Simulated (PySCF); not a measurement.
**C₂H₃AlClF₂ (charge +1): geometry relaxation**

- system: C₂H₃AlClF₂, charge +1
- method: PBE0-D3(BJ)/def2-SVP geometry optimisation, gas phase (PySCF 2.14.0)

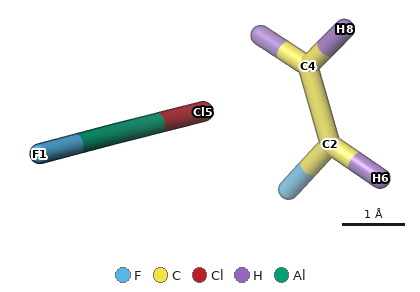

Figure 1. The starting structure (stick view, seen at a tilt; atoms are numbered from 1 in the order of the input). Sticks mark near contacts. Bond lengths as drawn: Al–Cl 2.01 Å, Al–F 1.62 Å, C–C 1.34 Å, C–F 1.32 Å and C–H 1.08 Å.

Input file:
```
{"job": {"xc": "PBE0", "basis": "def2-SVP", "d3": "d3bj", "grid": 1, "kind": "geom"}, "charge": 1, "multiplicity": 1}
F      0.367263     3.093132     4.076338
C      0.450300    -1.201433    -0.672801
F      0.165320    -2.209813     0.123712
C     -0.465852    -0.268377    -0.965715
Cl     0.021582     1.015353     1.109618
H      1.485108    -1.202512    -0.994088
H     -1.496852    -0.394705    -0.672315
H     -0.229726     0.523329    -1.655316
Al     0.205891     2.168272     2.750848
```

The first line tells a small driver script what to run in PySCF; the rest is the geometry in Å.

Run on 1 CPU thread, shared host.

Launched with:
```bash
OMP_NUM_THREADS=1 python <driver script> task.json out
```

Log:
```
step   0  E = -979.10683462  max force = 0.018559
step   1  E = -979.11394808  max force = 0.004984
step   2  E = -979.11490528  max force = 0.002616
step   3  E = -979.11485309  max force = 0.004024
step   4  E = -979.11496169  max force = 0.002443
step   5  E = -979.11500550  max force = 0.002358
step   6  E = -979.11515999  max force = 0.002032
step   7  E = -979.11516613  max force = 0.001217
step   8  E = -979.11520193  max force = 0.001471
step   9  E = -979.11527412  max force = 0.001674
step  10  E = -979.11532973  max force = 0.000973
step  11  E = -979.11534818  max force = 0.000860
step  12  E = -979.11535136  max force = 0.000353
optimisation converged
```

Trajectory as extended XYZ (Å, eV, eV/Å), 13 frames, from step=0 to step=12:
```
9
Properties=species:S:1:pos:R:3:forces:R:3 step=0 energy=-26642.85403
F     0.3673    3.0931    4.0763   -0.0166  -0.0304  -0.0488
C     0.4503   -1.2014   -0.6728   -0.4388  -0.4356   0.2653
F     0.1653   -2.2098    0.1237    0.0648   0.1287  -0.1583
C    -0.4658   -0.2684   -0.9657    0.0966  -0.7342  -0.6692
Cl    0.0216    1.0153    1.1096    0.0311   0.0708   0.0443
H     1.4851   -1.2025   -0.9941    0.4054   0.0316  -0.2088
H    -1.4969   -0.3947   -0.6723   -0.4601  -0.1135   0.1977
H    -0.2297    0.5233   -1.6553    0.2213   0.4047  -0.3765
Al    0.2059    2.1683    2.7508    0.0963   0.6779   0.9543
9
Properties=species:S:1:pos:R:3:forces:R:3 step=1 energy=-26643.04760
F     0.3687    3.1600    4.1692   -0.0009   0.0840   0.1149
C     0.4373   -1.2650   -0.7457    0.2502  -0.1351   0.1875
F     0.1671   -2.2548    0.0740   -0.0209  -0.0382  -0.0600
C    -0.4801   -0.3555   -1.0856   -0.2506   0.0192  -0.2563
Cl    0.0348    1.0758    1.1870    0.0110   0.1164   0.1322
H     1.4857   -1.2496   -1.0632   -0.0026  -0.0369  -0.0763
H    -1.5188   -0.4686   -0.7686   -0.0408  -0.0228   0.0082
H    -0.2247    0.4467   -1.7774    0.0521  -0.0030  -0.0716
Al    0.2124    2.2401    2.8487    0.0025   0.0165   0.0214
9
Properties=species:S:1:pos:R:3:forces:R:3 step=2 energy=-26643.07365
F    -0.3879    3.3687    4.0955    0.0768  -0.0259  -0.0298
C     0.6568   -1.3334   -0.7005   -0.1198  -0.0380  -0.0599
F     0.3685   -2.3062    0.1345    0.0219   0.0089   0.0217
C    -0.2752   -0.4727   -1.1337    0.0950  -0.0337   0.0445
Cl    0.0689    1.1526    1.2310    0.0768   0.0297   0.0682
H     1.7095   -1.3232   -1.0010    0.0356   0.0150   0.0120
H    -1.3212   -0.5993   -0.8467   -0.0391   0.0006  -0.0234
H     0.0005    0.3014   -1.8504   -0.0126   0.0021  -0.0374
Al   -0.0715    2.3793    2.8503   -0.1345   0.0413   0.0040
9
Properties=species:S:1:pos:R:3:forces:R:3 step=3 energy=-26643.07222
F     0.0499    3.9019    3.6991   -0.0351  -0.1362  -0.0440
C     0.5884   -1.5008   -0.5609   -0.2069   0.0742  -0.1928
F     0.2880   -2.4179    0.3309    0.0165   0.0165   0.0336
C    -0.3382   -0.6749   -1.0741    0.1994  -0.1021   0.1649
Cl   -0.0029    1.1854    1.2615   -0.0250   0.0286   0.0947
H     1.6448   -1.5122   -0.8519    0.0125   0.0145   0.0425
H    -1.3904   -0.7833   -0.7969    0.0156   0.0177  -0.0360
H    -0.0462    0.0431   -1.8429   -0.0340  -0.0228   0.0048
Al   -0.0111    2.6274    2.6962    0.0570   0.1096  -0.0677
9
Properties=species:S:1:pos:R:3:forces:R:3 step=4 energy=-26643.07518
F    -0.2322    3.9529    3.6629   -0.0125  -0.0013   0.0243
C     0.6358   -1.5411   -0.5040    0.0323   0.1256   0.0205
F     0.3219   -2.3831    0.4567   -0.0187  -0.0339  -0.0329
C    -0.2707   -0.7381   -1.0760   -0.0077  -0.0550   0.0596
Cl    0.0144    1.2606    1.2160   -0.0542  -0.0047  -0.0079
H     1.7002   -1.5701   -0.7658   -0.0190  -0.0086   0.0016
H    -1.3298   -0.8246   -0.8170    0.0313   0.0303   0.0054
H     0.0307   -0.0718   -1.8860    0.0154  -0.0238   0.0019
Al   -0.1230    2.7300    2.6086    0.0330  -0.0287  -0.0724
9
Properties=species:S:1:pos:R:3:forces:R:3 step=5 energy=-26643.07637
F    -0.2232    3.8115    3.7865   -0.0109   0.0743   0.0433
C     0.6515   -1.5136   -0.4979    0.1213  -0.0137   0.1005
F     0.3246   -2.3575    0.4569   -0.0118  -0.0103  -0.0205
C    -0.2470   -0.7181   -1.0860   -0.0969   0.0468  -0.0787
Cl   -0.0480    1.3156    1.1412   -0.0277  -0.0122  -0.0604
H     1.7207   -1.5388   -0.7394   -0.0202  -0.0054  -0.0147
H    -1.3101   -0.8036   -0.8473    0.0059   0.0060   0.0149
H     0.0645   -0.0641   -1.9021    0.0220   0.0068   0.0153
Al   -0.1507    2.7392    2.5789    0.0183  -0.0923   0.0003
9
Properties=species:S:1:pos:R:3:forces:R:3 step=6 energy=-26643.08058
F    -0.3314    3.6343    3.9132    0.0177   0.0687   0.0287
C     0.6831   -1.4432   -0.5512    0.0847  -0.0870   0.0772
F     0.3539   -2.3361    0.3560   -0.0006   0.0130   0.0006
C    -0.2181   -0.6293   -1.1092   -0.0703   0.0817  -0.1045
Cl   -0.0688    1.2787    1.1463    0.0172  -0.0286  -0.0437
H     1.7531   -1.4500   -0.7872    0.0018  -0.0008  -0.0096
H    -1.2816   -0.7295   -0.8823   -0.0247  -0.0177   0.0115
H     0.0971    0.0629   -1.8914    0.0136   0.0187   0.0067
Al   -0.1853    2.6275    2.6555   -0.0394  -0.0480   0.0331
9
Properties=species:S:1:pos:R:3:forces:R:3 step=7 energy=-26643.08074
F    -0.3190    3.6942    3.8598    0.0104  -0.0467  -0.0301
C     0.6967   -1.4252   -0.5604   -0.0564  -0.0442  -0.0396
F     0.3652   -2.3433    0.3194    0.0165   0.0091   0.0285
C    -0.2107   -0.6106   -1.1134    0.0626   0.0246  -0.0050
Cl   -0.1064    1.2143    1.1890    0.0272  -0.0055   0.0355
H     1.7675   -1.4185   -0.7903    0.0265   0.0117   0.0099
H    -1.2743   -0.7284   -0.8963   -0.0286  -0.0139  -0.0099
H     0.1091    0.1081   -1.8690   -0.0083   0.0131  -0.0133
Al   -0.2006    2.5788    2.6902   -0.0499   0.0519   0.0239
9
Properties=species:S:1:pos:R:3:forces:R:3 step=8 energy=-26643.08172
F    -0.3947    3.6662    3.8878   -0.0102  -0.0493  -0.0235
C     0.7354   -1.4052   -0.5728   -0.0615   0.0749  -0.0495
F     0.3994   -2.3071    0.3226   -0.0022  -0.0060  -0.0120
C    -0.1684   -0.6007   -1.1498    0.0756  -0.0558   0.0745
Cl   -0.1109    1.2000    1.2106   -0.0040  -0.0048   0.0204
H     1.8098   -1.3945   -0.7881    0.0055   0.0074   0.0161
H    -1.2353   -0.7254   -0.9472    0.0093   0.0116  -0.0077
H     0.1578    0.1169   -1.9042   -0.0077  -0.0123  -0.0144
Al   -0.2691    2.5484    2.7216   -0.0049   0.0344  -0.0039
9
Properties=species:S:1:pos:R:3:forces:R:3 step=9 energy=-26643.08368
F    -0.6254    3.6144    3.9102   -0.0007  -0.0476  -0.0069
C     0.8300   -1.3543   -0.5912   -0.0440   0.0797  -0.0424
F     0.4835   -2.2719    0.2841   -0.0074  -0.0168   0.0083
C    -0.0714   -0.5644   -1.1908    0.0511  -0.0323   0.0861
Cl   -0.1281    1.1672    1.2472    0.0070   0.0160   0.0090
H     1.9111   -1.3181   -0.7682   -0.0094   0.0072   0.0144
H    -1.1416   -0.7123   -1.0228    0.0147   0.0071  -0.0080
H     0.2625    0.1697   -1.9258   -0.0065  -0.0147  -0.0058
Al   -0.3990    2.4923    2.7644   -0.0047   0.0014  -0.0547
9
Properties=species:S:1:pos:R:3:forces:R:3 step=10 energy=-26643.08519
F    -0.6434    3.5676    3.9361   -0.0137   0.0294   0.0361
C     0.8348   -1.3417   -0.5820    0.0476   0.0078   0.0331
F     0.4822   -2.2539    0.2974   -0.0079  -0.0062   0.0004
C    -0.0610   -0.5588   -1.1941   -0.0499   0.0237   0.0070
Cl   -0.1175    1.1834    1.2258    0.0076   0.0105  -0.0304
H     1.9181   -1.3025   -0.7451   -0.0164  -0.0021  -0.0002
H    -1.1325   -0.7058   -1.0337    0.0138  -0.0041  -0.0039
H     0.2741    0.1676   -1.9361    0.0100  -0.0090   0.0060
Al   -0.4083    2.4964    2.7471    0.0090  -0.0500  -0.0480
9
Properties=species:S:1:pos:R:3:forces:R:3 step=11 energy=-26643.08570
F    -0.6777    3.5559    3.9231    0.0060   0.0176   0.0099
C     0.8363   -1.3437   -0.5486    0.0297  -0.0270   0.0442
F     0.4781   -2.2444    0.3404    0.0033  -0.0010  -0.0014
C    -0.0572   -0.5728   -1.1782   -0.0391   0.0307  -0.0161
Cl   -0.1011    1.2082    1.1907    0.0149   0.0009  -0.0408
H     1.9200   -1.3043   -0.7042    0.0030  -0.0045  -0.0014
H    -1.1286   -0.7204   -1.0222   -0.0119  -0.0065  -0.0030
H     0.2812    0.1419   -1.9296    0.0081   0.0007  -0.0008
Al   -0.4082    2.5124    2.7154   -0.0141  -0.0108   0.0093
9
Properties=species:S:1:pos:R:3:forces:R:3 step=12 energy=-26643.08578
F    -0.6710    3.5500    3.9244    0.0042  -0.0005  -0.0081
C     0.8324   -1.3461   -0.5364   -0.0004  -0.0062   0.0073
F     0.4732   -2.2453    0.3532    0.0004   0.0002   0.0048
C    -0.0606   -0.5770   -1.1710    0.0005  -0.0007  -0.0042
Cl   -0.0986    1.2222    1.1713    0.0070   0.0087  -0.0181
H     1.9164   -1.3066   -0.6908    0.0025  -0.0029   0.0027
H    -1.1325   -0.7252   -1.0190   -0.0076  -0.0046  -0.0002
H     0.2812    0.1339   -1.9246    0.0016   0.0003   0.0024
Al   -0.4076    2.5150    2.7071   -0.0084   0.0056   0.0136
```

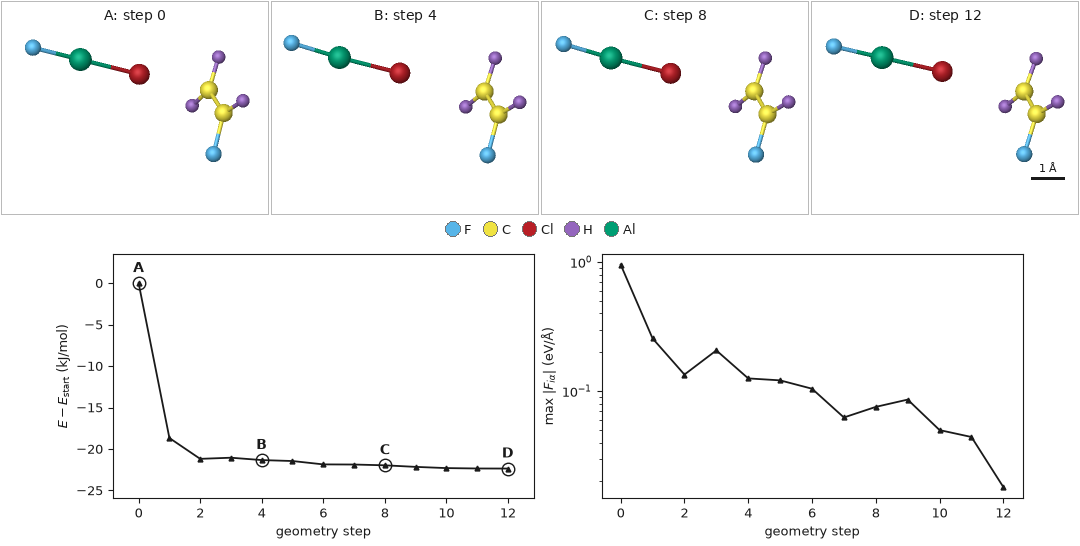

Figure 2. Frames of the relaxation (ball-and-stick view, seen at a tilt) above the curves, on which the letters mark them (steps are counted from 0).

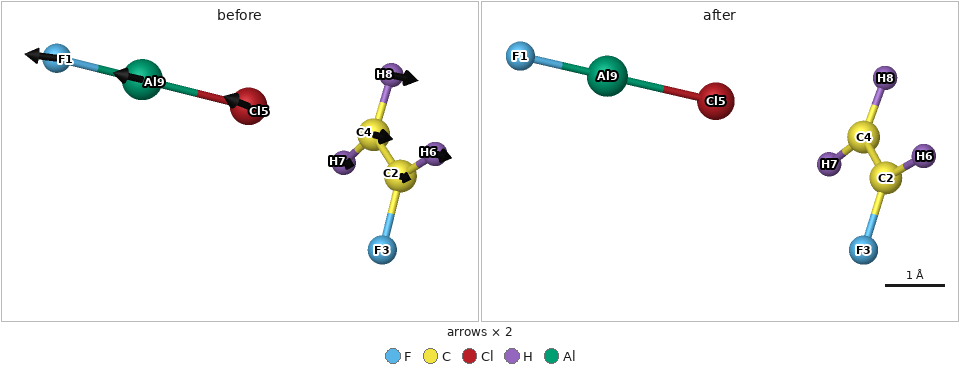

Figure 3. Before (left) and after (right) the relaxation, at one scale (ball-and-stick view, seen at a tilt). The black arrows give the displacements, magnified 2 times. The largest moves after the best rigid fit, 0.29 Å, are those of F1 and Al9. Largest moves by element: F 0.29 Å, Al 0.29 Å, Cl 0.28 Å, H 0.25 Å, C 0.19 Å. Among the contacts that change: Cl5–Al9 2.014 → 2.031 Å, C4–H7 1.079 → 1.093 Å, C2–H6 1.084 → 1.096 Å, F1–Al9 1.624 → 1.619 Å. Over 12 geometry steps the energy falls by 22.4 kJ/mol. The largest force component goes from 0.95 to 0.018 eV/Å. (Atoms are counted from 1 in the order of the input.)

Key numbers:

```csv
quantity,value
outcome,converged
total energy,−979.115351 hartree
point group,C1
wall time,59 s
peak memory,0.46 GiB
```

Hardware used: one thread of Arm Neoverse V1. The machine was shared with other jobs.
